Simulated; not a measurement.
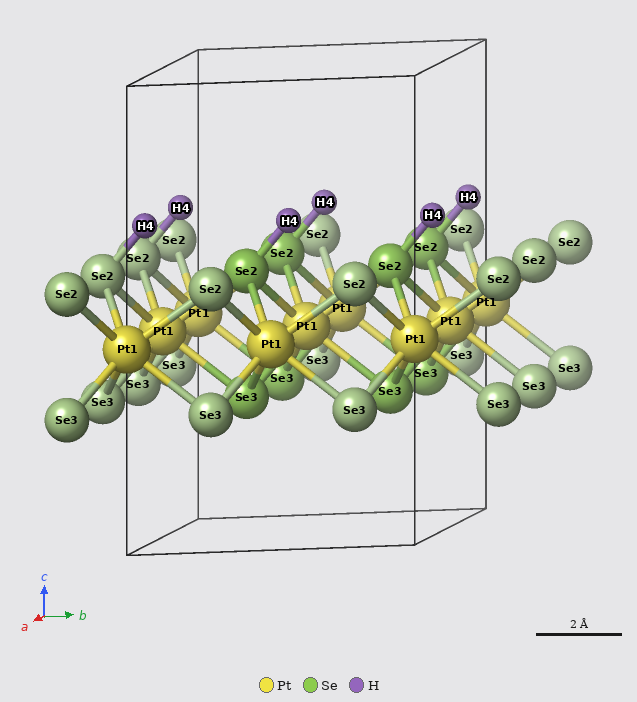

Fig. 1: The input geometry (ball-and-stick view of the 2 × 2 repeat of the cell, with the vacuum cut short, seen slightly off an axis; neighbours outside the cell are drawn fainter; atoms are numbered from 1 in the order of the input). An atom can appear more than once, as a periodic image. Near neighbours in the periodic cell (some may lie outside the picture): Pt has 6 Se at 2.55 Å; Se has 1 H at 1.61 Å and 3 Pt at 2.55 Å; Se has 3 Pt at 2.55 Å; H has 1 Se at 1.61 Å.

Geometry relaxation of PtHSe$_{2}$ (part 1 of 2)

PtHSe$_{2}$ (slab, 4 atoms in the cell), computed with DFT PBE+D3(BJ), scalar-relativistic, plane waves, PAW, PAW set soft_1, spin-polarised.

The input holds or restrains some coordinates. Forces given for the steps count only the free coordinates. Figures and captions count atoms from 1; the log counts them from 0 in places.

Output:
```
Engine: dft, x86_64-unknown-linux-gnu
Pseudopotentials: kind: paw
Pseudopotential: Pt, paw, valence charge 18, recommended cutoff 420 eV (normal), [file]
Pseudopotential: Se, paw, valence charge 16, recommended cutoff 420 eV (normal), [file]
Pseudopotential: H, paw, valence charge 1, recommended cutoff 420 eV (normal), [file]
Functional definition: PBE
  parameter kappa = 0.804
  parameter beta = 0.06672455060314922
  exchange = pbe_x(kappa = kappa, mu = beta*pi^2/3)
  correlation = pbe_c(beta = beta)
Crystal: 4 atoms, lattice volume = 203.887 Å³
Basis set: ecut = 420 eV, 3943 PW (Γ), exchange–correlation on 48×48×250 points (8 copies of the dense FFT grid, shifted against one another)
Bands: 32, of which v1, the nominal top of the filled ones, is band 26 counted from 1 (25 counted from 0)
Symmetry: 2 space group operations
k-points: 25 of 81 (time reversal used)
Non-local potential: Pt, projectors of the file, l = 0: 3, l = 1: 2, l = 2: 2, l = 3: 1
Non-local potential: Se, projectors of the file, l = 0: 2, l = 1: 2, l = 2: 3, l = 3: 1
Non-local potential: H, projectors of the file, l = 0: 2, l = 1: 1
PAW form: soft (Blöchl's): semilocal exchange-correlation on the pseudo side does not see the compensation charge
PAW one-centre angular grid: Pt, 590 points (default); XC on 64 Gauss nodes
PAW one-centre angular grid: Se, 590 points (default); XC on 64 Gauss nodes
PAW one-centre angular grid: H, 110 points (default); XC on 64 Gauss nodes
Initial density: superposition of atomic densities (neutral atoms: chi_scale 0, normalization atom)
Starting moments: Σ|m| = 1 μB on 1 of 4 sites
Initial wavefunctions: pseudopotential atomic-orbital guess
Functional: x = pbe(κ = 0.804, μ = 0.2195149727645171), c = pbe(β = 0.06672455060314922)
SCF iter   1: F=—  HF=-23478.484587 eV  |F-HF|=—  |Δ(HF+E_count)|=         —  Δρ=2.23e-2 (↑1.63e-2 ↓2.23e-2)  dr2=2.63e0  dr2_m=1.55e-1  M=0.512 μB ∫|m|=0.660 μB  β_m=0.30  ethr=3.10e-3  p=-0.000 e·Å  D=-1.21e-5 V/Å  ΔV_dip=0.00 eV  dr2_dipole=1.52e-2  V_vac-E_F(+/−)=4.72/4.72 eV  ⟨swp⟩=7.2  Hψ=7382  notcnv=0
efield: sawtooth ramp at fractional position 0.8110 (placed from the atoms, in the widest stretch of the axis that holds none; the zero of the levels goes with the place), width 0.0400; the density the first Hamiltonian is built on has a dipole p = -0.000 e·Å; the dipole correction subtracts the counter field D = -1.21e-5 V/Å, which shifts the + side's vacuum level by +0.00 eV against the − side's; the planar-averaged density in the ramp window peaks in size at 2.6e-5 e/Å³
preconditioner: auto → LDOS  [metal: Δε(μ)=0.016 eV  Ē_g=9.672 eV  σ=0.100 eV  W_gap=0.09  n_scr=42 (ndim 8)  ℏωp=12.5 eV  f_vac=0.631  D(μ)=3.45/eV (n_scr^D=10)]
spin=Collinear: LDOS preconditioning applied to the charge; magnetization (m = ρ↑ − ρ↓) channel mixes plain (no charge-response kernel on spin).
SCF iter   2: F=—  HF=-23478.577210 eV  |F-HF|=—  |Δ(HF+E_count)|=   9.26e-2  Δρ=1.78e-2 (↑1.18e-2 ↓1.78e-2)  dr2=1.75e0  dr2_m=1.13e-1  M=0.427 μB ∫|m|=0.547 μB  β_m=0.30  ethr=3.10e-3  p=0.013 e·Å  D=1.15e-2 V/Å  ΔV_dip=-0.21 eV  dr2_dipole=4.54e-5  V_vac-E_F(+/−)=4.54/4.75 eV  ⟨swp⟩=2.4  Hψ=2406  notcnv=0  defer=81  κ⁻¹=1.0e0(r=1)
SCF iter   3: F=—  HF=-23478.532554 eV  |F-HF|=—  |Δ(HF+E_count)|=   4.47e-2  Δρ=1.08e-2 (↑5.88e-3 ↓1.08e-2)  dr2=5.90e-1  dr2_m=7.88e-2  M=0.357 μB ∫|m|=0.453 μB  β_m=0.30  ethr=3.10e-3  p=0.033 e·Å  D=2.96e-2 V/Å  ΔV_dip=-0.55 eV  dr2_dipole=5.66e-4  V_vac-E_F(+/−)=4.21/4.76 eV  ⟨swp⟩=2.1  Hψ=1827  notcnv=0  defer=81  κ⁻¹=7.4e-2(r=2)
SCF iter   4: F=—  HF=-23478.566559 eV  |F-HF|=—  |Δ(HF+E_count)|=   3.40e-2  Δρ=7.22e-3 (↑5.22e-3 ↓7.22e-3)  dr2=1.89e-1  dr2_m=5.27e-2  M=0.291 μB ∫|m|=0.374 μB  β_m=0.30  ethr=1.16e-3  p=0.044 e·Å  D=3.87e-2 V/Å  ΔV_dip=-0.72 eV  dr2_dipole=2.16e-4  V_vac-E_F(+/−)=4.09/4.81 eV  ⟨swp⟩=2.1  Hψ=2094  notcnv=0  defer=82  κ⁻¹=1.3e-2(r=3)
SCF iter   5: F=—  HF=-23478.596539 eV  |F-HF|=—  |Δ(HF+E_count)|=   3.00e-2  Δρ=5.16e-3 (↑5.16e-3 ↓4.61e-3)  dr2=2.97e-2  dr2_m=3.62e-2  M=0.233 μB ∫|m|=0.305 μB  β_m=0.30  ethr=3.71e-4  p=0.046 e·Å  D=4.10e-2 V/Å  ΔV_dip=-0.76 eV  dr2_dipole=3.87e-4  V_vac-E_F(+/−)=4.15/4.91 eV  ⟨swp⟩=2.0  Hψ=2139  notcnv=0  defer=84  κ⁻¹=1.7e-3(r=4)
SCF iter   6: F=—  HF=-23478.625088 eV  |F-HF|=—  |Δ(HF+E_count)|=   2.85e-2  Δρ=3.98e-3 (↑3.98e-3 ↓3.33e-3)  dr2=7.32e-3  dr2_m=2.39e-2  M=0.197 μB ∫|m|=0.258 μB  β_m=0.30  ethr=5.81e-5  p=0.042 e·Å  D=3.75e-2 V/Å  ΔV_dip=-0.70 eV  dr2_dipole=6.50e-4  V_vac-E_F(+/−)=4.29/4.98 eV  ⟨swp⟩=2.0  Hψ=2405  notcnv=0  defer=84  κ⁻¹=1.1e-4(r=5)
SCF iter   7: F=—  HF=-23478.642899 eV  |F-HF|=—  |Δ(HF+E_count)|=   1.78e-2  Δρ=2.90e-3 (↑2.88e-3 ↓2.90e-3)  dr2=1.82e-3  dr2_m=1.53e-2  M=0.175 μB ∫|m|=0.228 μB  β_m=0.30  ethr=1.43e-5  p=0.039 e·Å  D=3.48e-2 V/Å  ΔV_dip=-0.64 eV  dr2_dipole=1.31e-4  V_vac-E_F(+/−)=4.36/5.00 eV  ⟨swp⟩=2.1  Hψ=2248  notcnv=0  defer=82  κ⁻¹=4.7e-5(r=6)
SCF iter   8: F=—  HF=-23478.654335 eV  |F-HF|=—  |Δ(HF+E_count)|=   1.14e-2  Δρ=2.38e-3 (↑2.27e-3 ↓2.38e-3)  dr2=5.22e-4  dr2_m=1.00e-2  M=0.155 μB ∫|m|=0.200 μB  β_m=0.30  ethr=3.56e-6  p=0.039 e·Å  D=3.43e-2 V/Å  ΔV_dip=-0.63 eV  dr2_dipole=3.52e-5  V_vac-E_F(+/−)=4.38/5.02 eV  ⟨swp⟩=2.0  Hψ=2160  notcnv=0  defer=82  κ⁻¹=4.2e-5(r=7)
SCF iter   9: F=—  HF=-23478.661737 eV  |F-HF|=—  |Δ(HF+E_count)|=   7.40e-3  Δρ=1.89e-3 (↑1.87e-3 ↓1.89e-3)  dr2=1.98e-5  dr2_m=6.58e-3  M=0.138 μB ∫|m|=0.176 μB  β_m=0.67  ethr=1.02e-6  p=0.038 e·Å  D=3.39e-2 V/Å  ΔV_dip=-0.63 eV  dr2_dipole=1.18e-6  V_vac-E_F(+/−)=4.41/5.04 eV  ⟨swp⟩=2.1  Hψ=2238  notcnv=0  defer=82
Mixer restart at iter 9: flushing history
spin-set hold released at iteration 9 (site moments contracting): the magnetisation degrees of freedom join the quasi-Newton model from the next iteration; the mixer history was flushed
SCF iter  10: F=—  HF=-23478.670906 eV  |F-HF|=—  |Δ(HF+E_count)|=   9.17e-3  Δρ=1.13e-3 (↑1.05e-3 ↓1.13e-3)  dr2=3.44e-5  dr2_m=2.23e-3  M=0.106 μB ∫|m|=0.132 μB  β_m=0.51  ethr=3.06e-8  p=0.038 e·Å  D=3.40e-2 V/Å  ΔV_dip=-0.63 eV  dr2_dipole=2.21e-7  V_vac-E_F(+/−)=4.42/5.05 eV  ⟨swp⟩=15.5  Hψ=9933  notcnv=0
density mixer auto → msr1: a metal under ldos (density of states about μ 1.16 of a free-electron gas's, 42 screened modes)
SCF iter  11: F=—  HF=-23478.675899 eV  |F-HF|=—  |Δ(HF+E_count)|=   4.99e-3  Δρ=2.75e-4 (↑2.58e-4 ↓2.75e-4)  dr2=1.51e-5  dr2_m=1.30e-4  M=0.055 μB ∫|m|=0.061 μB  β_m=0.75  ethr=3.06e-8  p=0.038 e·Å  D=3.40e-2 V/Å  ΔV_dip=-0.63 eV  dr2_dipole=1.05e-7  V_vac-E_F(+/−)=4.42/5.05 eV  ⟨swp⟩=8.8  Hψ=9715  notcnv=0
SCF iter  12: F=—  HF=-23478.676343 eV  |F-HF|=—  |Δ(HF+E_count)|=   4.44e-4  Δρ=1.48e-4 (↑1.26e-4 ↓1.48e-4)  dr2=1.06e-5  dr2_m=3.37e-5  M=0.032 μB ∫|m|=0.034 μB  β_m=0.88  ethr=2.97e-8  p=0.039 e·Å  D=3.42e-2 V/Å  ΔV_dip=-0.63 eV  dr2_dipole=1.83e-8  V_vac-E_F(+/−)=4.42/5.06 eV  ⟨swp⟩=9.5  Hψ=7987  notcnv=0
SCF iter  13: F=—  HF=-23478.676405 eV  |F-HF|=—  |Δ(HF+E_count)|=   6.14e-5  Δρ=7.28e-5 (↑7.28e-5 ↓6.63e-5)  dr2=3.34e-6  dr2_m=8.58e-6  M=0.015 μB ∫|m|=0.016 μB  β_m=0.94  ethr=2.07e-8  p=0.039 e·Å  D=3.42e-2 V/Å  ΔV_dip=-0.63 eV  dr2_dipole=2.16e-9  V_vac-E_F(+/−)=4.42/5.06 eV  ⟨swp⟩=8.2  Hψ=7432  notcnv=0
SCF iter  14: F=—  HF=-23478.676424 eV  |F-HF|=—  |Δ(HF+E_count)|=   1.93e-5  Δρ=2.87e-5 (↑2.25e-5 ↓2.87e-5)  dr2=2.43e-6  dr2_m=8.36e-7  M=0.004 μB ∫|m|=0.005 μB  β_m=0.87  ethr=6.55e-9  p=0.039 e·Å  D=3.42e-2 V/Å  ΔV_dip=-0.63 eV  dr2_dipole=1.34e-10  V_vac-E_F(+/−)=4.42/5.06 eV  ⟨swp⟩=6.9  Hψ=6915  notcnv=0
SCF iter  15: F=—  HF=-23478.676425 eV  |F-HF|=—  |Δ(HF+E_count)|=   1.27e-6  Δρ=6.99e-6 (↑5.74e-6 ↓6.99e-6)  dr2=2.58e-7  dr2_m=4.47e-8  M=0.000 μB ∫|m|=0.001 μB  β_m=0.89  ethr=4.77e-9  p=0.039 e·Å  D=3.42e-2 V/Å  ΔV_dip=-0.63 eV  dr2_dipole=5.00e-9  V_vac-E_F(+/−)=4.42/5.06 eV  ⟨swp⟩=8.0  Hψ=6311  notcnv=0
SCF iter  16: F=-23478.676425 eV  HF=-23478.676425 eV  |F-HF|=8.82e-9  |Δ(HF+E_count)|=   5.72e-8  Δρ=2.81e-6 (↑2.21e-6 ↓2.81e-6)  dr2=3.28e-8  dr2_m=5.89e-9  M=0.000 μB ∫|m|=0.000 μB  ethr=5.05e-10  p=0.039 e·Å  D=3.42e-2 V/Å  ΔV_dip=-0.63 eV  dr2_dipole=1.59e-10  V_vac-E_F(+/−)=4.42/5.06 eV  ⟨swp⟩=4.8  Hψ=4786  notcnv=0
WARN: the starting moments were not kept: the SCF closed with an absolute magnetisation of 1.7e-4 μB, where they sum to 1 μB in size (1 site). That is at most 0.1 of that sum. Measured as dr2_m measures the in/out step, that magnetisation stands 3.7e-9 eV from none, at or under the dr2_threshold of 1.6e-5 eV: it is no larger than a step whose dr2_m would equal this threshold. The system may hold no moment; this SCF shows only that its start led to no more than that. To try another start: raise the starting moments (crystal.atoms[].spin, magnetization.per_species, magnetization.initial_magnetization, or on a non-collinear deck that types none of these the spinor_matrix: blocks that start its atoms; where the total moment is fixed, keep their sum and leave initial_magnetization as it is; typed ones take the place of any that the run laid by itself, positive ones on a crystal's lanthanoids without a Hubbard term where scf.initial_density.shell_occupations: [] is typed) or, if the notice of its spin-set hold's release reads "site moments contracting" or "site moments show no strong build", lengthen the hold (scf.mixing.spin_hold: { on: { confirm: 4 } }). Each may lead to a state that holds a moment. A second SCF, from the converged charge density, with the starting moments and any scf.initial_density.shell_occupations laid on it anew, would have followed, and was not run: the deck does not ask for one (magnetization.retry_lost_moments is false, the default). To let it run, set magnetization.retry_lost_moments: true and run the deck again, where that key's refused combinations let it; where memory then withholds it, that run's warning says so.
SCF 1 converged in 16 iterations: F = -23478.676425 eV  dr2 = 3.28e-8
  greatest PAW one-centre occupation: 1.000 electrons in one spin orbital (limit 2), on the Pt atom at site 0 (counted from 0), in its partial waves of l = 0
relax step   1: F+E_penalty+E_count = -23478.67642541 eV  Δ(F+E_penalty+E_count) = +0.000e0 eV  max|allowed force component| = 3.634e-1 eV/Å  Δτ_max = 0.0000 Å  (16 SCF iters, dr2 threshold 1.56e-5 eV, accepted)
Initial density: handed on by an earlier stage of this run
Starting moments: Σ|m| = 1 μB on 1 of 4 sites; this step starts from the density that it was given
Initial wavefunctions: those handed on with the density
iter 1 solved again at ethr=6.54e-6 eV; its pass at ethr=3.10e-3 eV (dr2=3.33e-3 eV) is discarded
SCF iter   1: F=—  HF=-23478.679315 eV  |F-HF|=—  |Δ(HF+E_count)|=         —  Δρ=1.73e-3 (↑9.10e-4 ↓1.73e-3)  dr2=3.50e-3  dr2_m=2.73e-3  M=-0.001 μB ∫|m|=0.021 μB  β_m=0.30  ethr=6.54e-6  p=0.039 e·Å  D=3.42e-2 V/Å  ΔV_dip=-0.63 eV  dr2_dipole=1.74e-5  V_vac-E_F(+/−)=4.43/5.06 eV  ⟨swp⟩=2.0  Hψ=4959  notcnv=0  defer=75
efield: sawtooth ramp at fractional position 0.8110 (handed on by an earlier solve), width 0.0400; the density the first Hamiltonian is built on has a dipole p = 0.039 e·Å; the dipole correction subtracts the counter field D = 3.42e-2 V/Å, which shifts the + side's vacuum level by -0.63 eV against the − side's; the planar-averaged density in the ramp window peaks in size at 2.7e-5 e/Å³
preconditioner: auto → LDOS  [metal: Δε(μ)=0.023 eV  Ē_g=9.708 eV  σ=0.100 eV  W_gap=0.13  n_scr=42 (ndim 8)  ℏωp=12.5 eV  f_vac=0.640  D(μ)=4.11/eV (n_scr^D=10)]
spin=Collinear: LDOS preconditioning applied to the charge; magnetization (m = ρ↑ − ρ↓) channel mixes plain (no charge-response kernel on spin).
SCF iter   2: F=—  HF=-23478.682438 eV  |F-HF|=—  |Δ(HF+E_count)|=   3.12e-3  Δρ=1.25e-3 (↑6.79e-4 ↓1.25e-3)  dr2=1.72e-3  dr2_m=1.52e-3  M=-0.001 μB ∫|m|=0.018 μB  β_m=0.65  ethr=6.54e-6  p=0.039 e·Å  D=3.50e-2 V/Å  ΔV_dip=-0.65 eV  dr2_dipole=1.41e-5  V_vac-E_F(+/−)=4.41/5.06 eV  ⟨swp⟩=2.0  Hψ=1824  notcnv=0  defer=75
density mixer auto → msr1: a metal under ldos (density of states about μ 1.17 of a free-electron gas's, 42 screened modes)
SCF iter   3: F=—  HF=-23478.686505 eV  |F-HF|=—  |Δ(HF+E_count)|=   4.07e-3  Δρ=1.18e-4 (↑1.18e-4 ↓1.09e-4)  dr2=5.75e-5  dr2_m=1.84e-5  M=-0.001 μB ∫|m|=0.006 μB  β_m=0.68  ethr=3.38e-6  p=0.042 e·Å  D=3.69e-2 V/Å  ΔV_dip=-0.68 eV  dr2_dipole=8.07e-6  V_vac-E_F(+/−)=4.37/5.06 eV  ⟨swp⟩=2.0  Hψ=2122  notcnv=0  defer=75
SCF iter   4: F=—  HF=-23478.686558 eV  |F-HF|=—  |Δ(HF+E_count)|=   5.26e-5  Δρ=4.72e-5 (↑4.72e-5 ↓3.76e-5)  dr2=1.09e-5  dr2_m=2.54e-6  M=-0.001 μB ∫|m|=0.003 μB  β_m=0.76  ethr=1.62e-8  p=0.042 e·Å  D=3.70e-2 V/Å  ΔV_dip=-0.68 eV  dr2_dipole=2.26e-6  V_vac-E_F(+/−)=4.37/5.06 eV  ⟨swp⟩=11.4  Hψ=8121  notcnv=0
iter 5 did not close the SCF: its close was put off for a magnetic moment that had not settled (scf_convergence_deferred on its scf_iter line)
SCF iter   5: F=-23478.686564 eV  HF=-23478.686566 eV  |F-HF|=2.14e-6  |Δ(HF+E_count)|=   8.31e-6  Δρ=1.60e-5 (↑1.42e-5 ↓1.60e-5)  dr2=2.28e-6  dr2_m=2.99e-7  M=-0.001 μB ∫|m|=0.002 μB  β_m=0.77  ethr=1.62e-8  p=0.042 e·Å  D=3.69e-2 V/Å  ΔV_dip=-0.68 eV  dr2_dipole=5.76e-7  V_vac-E_F(+/−)=4.37/5.06 eV  ⟨swp⟩=8.7  Hψ=6899  notcnv=0
iter 6 did not close the SCF: its close was put off for a magnetic moment that had not settled (scf_convergence_deferred on its scf_iter line)
SCF iter   6: F=-23478.686567 eV  HF=-23478.686567 eV  |F-HF|=8.60e-8  |Δ(HF+E_count)|=   4.63e-7  Δρ=6.18e-6 (↑6.18e-6 ↓4.49e-6)  dr2=2.46e-7  dr2_m=3.67e-8  M=-0.001 μB ∫|m|=0.001 μB  β_m=0.80  ethr=4.48e-9  p=0.042 e·Å  D=3.69e-2 V/Å  ΔV_dip=-0.68 eV  dr2_dipole=4.21e-8  V_vac-E_F(+/−)=4.37/5.06 eV  ⟨swp⟩=5.0  Hψ=5699  notcnv=0
iter 7 did not close the SCF: its close was put off for a magnetic moment that had not settled (scf_convergence_deferred on its scf_iter line)
SCF iter   7: F=-23478.686567 eV  HF=-23478.686567 eV  |F-HF|=3.89e-10  |Δ(HF+E_count)|=   1.29e-7  Δρ=2.91e-6 (↑2.91e-6 ↓2.01e-6)  dr2=5.34e-8  dr2_m=7.05e-9  M=-0.000 μB ∫|m|=0.000 μB  β_m=0.84  ethr=4.83e-10  p=0.042 e·Å  D=3.69e-2 V/Å  ΔV_dip=-0.68 eV  dr2_dipole=4.24e-9  V_vac-E_F(+/−)=4.37/5.06 eV  ⟨swp⟩=4.7  Hψ=5057  notcnv=0
SCF iter   8: F=-23478.686567 eV  HF=-23478.686567 eV  |F-HF|=7.94e-9  |Δ(HF+E_count)|=   3.64e-8  Δρ=1.78e-6 (↑1.78e-6 ↓1.07e-6)  dr2=1.14e-8  dr2_m=2.78e-9  M=-0.000 μB ∫|m|=0.000 μB  ethr=1.05e-10  p=0.042 e·Å  D=3.69e-2 V/Å  ΔV_dip=-0.68 eV  dr2_dipole=2.08e-10  V_vac-E_F(+/−)=4.37/5.06 eV  ⟨swp⟩=3.5  Hψ=4846  notcnv=0
the starting moments were not kept: the SCF closed with an absolute magnetisation of 2.9e-4 μB, where they sum to 1 μB in size (1 site). That is at most 0.1 of that sum. Measured as dr2_m measures the in/out step, that magnetisation stands 1.2e-8 eV from none, at or under the dr2_threshold of 8.3e-6 eV: it is no larger than a step whose dr2_m would equal this threshold.
SCF 2 converged in 8 iterations: F = -23478.686567 eV  dr2 = 1.14e-8
relax step   2: F+E_penalty+E_count = -23478.68656686 eV  Δ(F+E_penalty+E_count) = -1.014e-2 eV  max|allowed force component| = 1.224e-1 eV/Å  Δτ_max = 0.0413 Å  (8 SCF iters, dr2 threshold 8.26e-6 eV, accepted)
```

Timing: a run of the PBE+D3(BJ) relaxation behind this (4 atoms in its input) took 67 s on 2 threads of Arm Neoverse V2, with a peak memory of 0.59 GiB. The command was `dft run input.yaml --threads 2 --pin off --max-ram 6144MiB --backend cpu --events-out ev --progress --plain --runs-dir out`. The host was shared with other jobs. The program was a development build.
